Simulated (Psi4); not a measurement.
# CdH2 (SMILES [H][Cd][H]), step by step

Wanted: a geometry optimisation (B97-3c/def2-mTZVP), then vibrational wavenumbers of CdH2. 

The calculation is run with Psi4 1.11.

## (1) The molecule

CdH2 has 3 atoms, charge 0, and is taken as a singlet. SMILES: `[H][Cd][H]`. Geometry: a GFN2-xTB relaxation, a rough one for these elements and not checked as a minimum. The run starts from this shape.

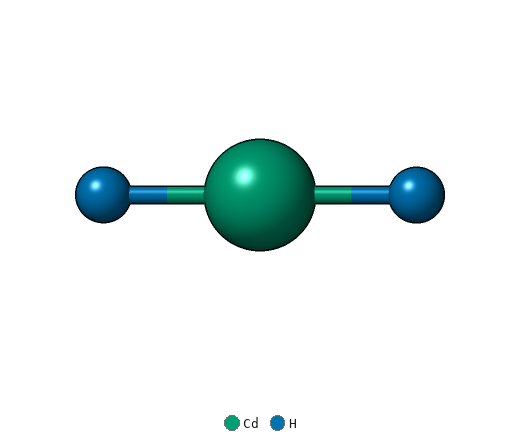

The structure, seen from a chosen angle (cadmium teal, hydrogen blue).

## (2) A geometry optimisation at B97-3c/def2-mTZVP (density fitting, core potential) (run 1)

cdh2.xyz

```xyz
3
CdH2
Cd     0.000260     0.000150     0.000510
H     -0.017450    -0.021530     1.657160
H      0.017190     0.021380    -1.657670
```

run.py

```python
import psi4

psi4.set_memory(1600000000)
psi4.set_num_threads(1)
psi4.set_output_file('output.dat', False)

with open('cdh2.xyz') as f:
    atoms = ''.join(f.readlines()[2:])
m = psi4.geometry('0 1\n' + atoms + '')

psi4.set_options({
    'geom_maxiter': 60,
})

e_tot = psi4.optimize('B97-3C', molecule=m)
print(f'B97-3C energy: {e_tot:.10f} Eh')
m.save_xyz_file('final.xyz', False)
```

Launch:

```sh
$ python run.py
```

output.dat:

```text
[...]
    !!!  WARNING: ECP capability is in beta. Please check occupations closely.  !!!
[...]
  Running in cs symmetry.
[...]
  Nuclear repulsion =   12.928998111972913
[...]
  Multiplicity = 1
[...]
  Nalpha       = 11
  Nbeta        = 11
[...]
    Number of basis functions: 39
[...]
   @DF-RKS iter   1:  -169.21450592934283   -5.92069e-01   7.49378e-03 ADIIS/DIIS
[...]
    !!!  WARNING: ECP capability is in beta. Please check occupations closely.  !!!
[...]
   @DF-RKS iter   7:  -169.25308261465003   -2.84217e-13   6.47629e-10 DIIS
[...]
    Orbital Energies [Eh]
    ---------------------
    Doubly Occupied:
       1Ap    -4.011395     1App   -2.560318     2Ap    -2.560318
       3Ap    -2.556526     4Ap    -0.500604     2App   -0.472932
       5Ap    -0.472932     6Ap    -0.470303     3App   -0.470303
       7Ap    -0.298170     8Ap    -0.245461
[...]
  @DF-RKS Final Energy:  -169.25308261465003
   => Energetics <=
    Nuclear Repulsion Energy =             12.6999786240799803
    One-Electron Energy =                -323.2513871702718689
    Two-Electron Energy =                 157.7597117504343487
    DFT Exchange-Correlation Energy =     -16.4577184027304355
    Empirical Dispersion Energy =          -0.0036674161620140
    VV10 Nonlocal Energy =                  0.0000000000000000
    Total Energy =                       -169.2530826146500260
[...]
 Multipole Moments:
 ------------------------------------------------------------------------------------
     Multipole            Electronic (a.u.)      Nuclear  (a.u.)        Total (a.u.)
 ------------------------------------------------------------------------------------
 L = 1.  Multiply by 2.5417464519 to convert [e a0] to [Debye]
 Dipole X            :         -0.0005249            0.0004039           -0.0001210
 Dipole Y            :         -0.0000332            0.0000197           -0.0000135
 Dipole Z            :          0.0000000            0.0000000            0.0000000
 Magnitude           :                                                    0.0001218
[...]
  -Total Gradient:
     Atom            X                  Y                   Z
    ------   -----------------  -----------------  -----------------
       1       -0.000007622754    -0.000003596699     0.000000000000
       2        0.000004422889     0.000043658994     0.000000000000
       3        0.000003118863    -0.000040029180     0.000000000000
[...]
    Final optimized geometry and variables:
    Molecular point group: cs
    Full point group: C1
    Geometry (in Angstrom), charge = 0, multiplicity = 1:
    CD          -0.000002297664    -0.000000112296     0.000000000000
    H            0.026416579760     1.687338059128     0.000000000000
    H           -0.026156900107    -1.687325367494     0.000000000000
[...]
```

The script printed:

```text
Optimizer: Optimization complete!
B97-3C energy: -169.2530826147 Eh
```

Run time: 6.3 s. Hardware: 1 thread of AMD EPYC 9R45 (Zen 5), shared host; peak memory 0.32 GiB.

Steps, from the record of the run:

| step | energy from the first frame kept (eV) | largest force (eV/Å) |
| --- | --- | --- |
| 0 | 0.0000 | 0.3754 |
| 1 | -0.0105 | 0.0330 |
| 2 | -0.0106 | 0.0023 |

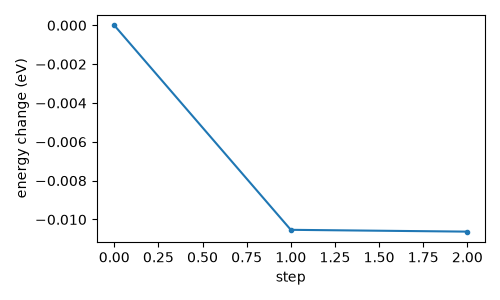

Energy along the run.

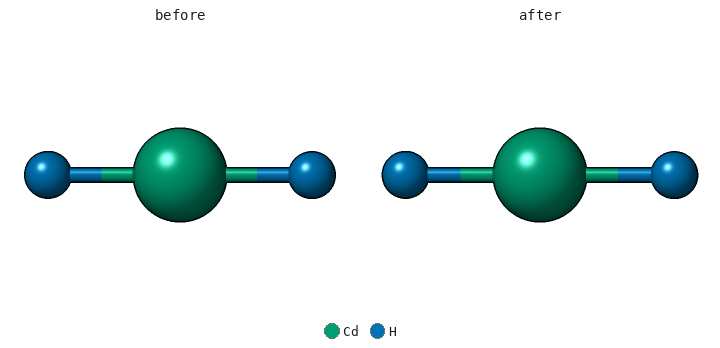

Before and after, at one scale.

After the run. Bond lengths: Cd1–H2 1.688 Å, Cd1–H3 1.688 Å. Angles: H2–Cd1–H3 180.0°.

## (3) The harmonic vibrations at B97-3c/def2-mTZVP (density fitting, core potential) (run 2)

cdh2.in

```
memory 1600 MB

molecule {
  0 1
  Cd     0.000000     0.000000    -0.000005
  H      0.000000     0.000000     1.687539
  H      0.000000     0.000000    -1.687534
  symmetry c1
}

set {
  reference                  rks
  t                          400.0
  rotational_symmetry_number 2
}

E, wfn = frequency('b97-3c', return_wfn=True)
print_variables()
```

Launch:

```sh
$ psi4 -i cdh2.in -o cdh2.out -n 1
```

cdh2.out (excerpt; [...] marks lines left out):

```text
[...]
    !!!  WARNING: ECP capability is in beta. Please check occupations closely.  !!!
[...]
  Running in c1 symmetry.
[...]
  Nuclear repulsion =   12.699978360499522
[...]
  Multiplicity = 1
[...]
  Nalpha       = 11
  Nbeta        = 11
[...]
    Number of basis functions: 39
[...]
   @DF-RKS iter   1:  -169.21886173887569   -5.67787e-01   5.67834e-03 ADIIS/DIIS
[...]
   @DF-RKS iter   8:  -169.25308083946464   -3.97904e-13   2.99256e-09 DIIS
[...]
    Orbital Energies [Eh]
    ---------------------
    Doubly Occupied:
       1A     -4.011377     2A     -2.560318     3A     -2.560318
       4A     -2.556474     5A     -0.500368     6A     -0.472948
       7A     -0.472948     8A     -0.470275     9A     -0.470275
      10A     -0.298130    11A     -0.245394
[...]
  @DF-RKS Final Energy:  -169.25308083946464
   => Energetics <=
    Nuclear Repulsion Energy =             12.6859684931851664
    One-Electron Energy =                -323.2245763728502084
    Two-Electron Energy =                 157.7464012296671285
    DFT Exchange-Correlation Energy =     -16.4572176968126129
    Empirical Dispersion Energy =          -0.0036564926540990
    VV10 Nonlocal Energy =                  0.0000000000000000
    Total Energy =                       -169.2530808394646442
[...]
 Multipole Moments:
[...]
  -Total Gradient:
     Atom            X                  Y                   Z
    ------   -----------------  -----------------  -----------------
       1        0.000000000000    -0.000000000000    -0.000003282684
       2       -0.000000000000    -0.000000000000     0.000458279740
       3        0.000000000000     0.000000000000    -0.000454971573
[...]
  ==> Harmonic Vibrational Analysis <==
[...]
  Freq [cm^-1]                 632.7052            632.7053           1761.0053
[...]
  IR activ [km/mol]            115.4449            115.4458             0.2641
[...]
  Freq [cm^-1]                1762.3665
[...]
  IR activ [km/mol]            447.7656
[...]
  Total E_0, Enthalpy at 0 [K]                                                         -169.24217297 [Eh]
[...]
  Total H, Enthalpy at  400.00 [K]                                                     -169.23705096 [Eh]
[...]
  Total G, Gibbs energy at  400.00 [K]                                                 -169.27070040 [Eh]
[...]
```

Run time: 17 s. Hardware: 1 thread of AMD EPYC 9R45 (Zen 5), shared host; peak memory 0.31 GiB.

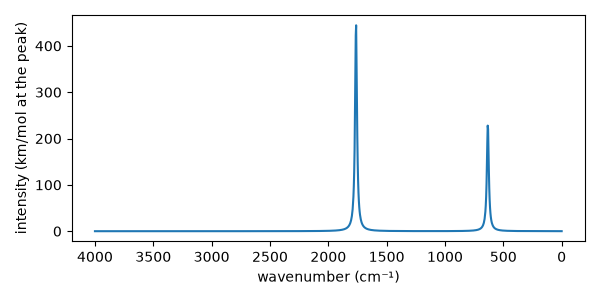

Harmonic infrared spectrum, unscaled, lines broadened by 10 cm⁻¹.

## (4) Results

| quantity | value |
| --- | --- |
| run 1, B97-3c/def2-mTZVP: total energy at the end | -169.25308 Eh |
| run 1, B97-3c/def2-mTZVP: dipole moment | 0.00 D |
| run 1, B97-3c/def2-mTZVP: HOMO energy | -6.68 eV |
| run 1, B97-3c/def2-mTZVP: LUMO energy | -1.24 eV |
| run 1, B97-3c/def2-mTZVP: HOMO–LUMO gap | 5.44 eV |
| run 2, B97-3c/def2-mTZVP: lowest harmonic wavenumber | 633 cm⁻¹ |
| run 2, B97-3c/def2-mTZVP: highest harmonic wavenumber | 1762 cm⁻¹ |
| run 2, B97-3c/def2-mTZVP: zero-point energy | 28.6 kJ/mol |
| run 2, B97-3c/def2-mTZVP: ideal-gas entropy at 400 K (symmetry number 2 as used) | 52.8 cal/(mol K) |

The optimisation (run 1, B97-3c/def2-mTZVP) took 3 steps and changed the energy by -0.011 eV. All 4 modes (run 2, B97-3c/def2-mTZVP) are real, so the shape is a minimum at this level.
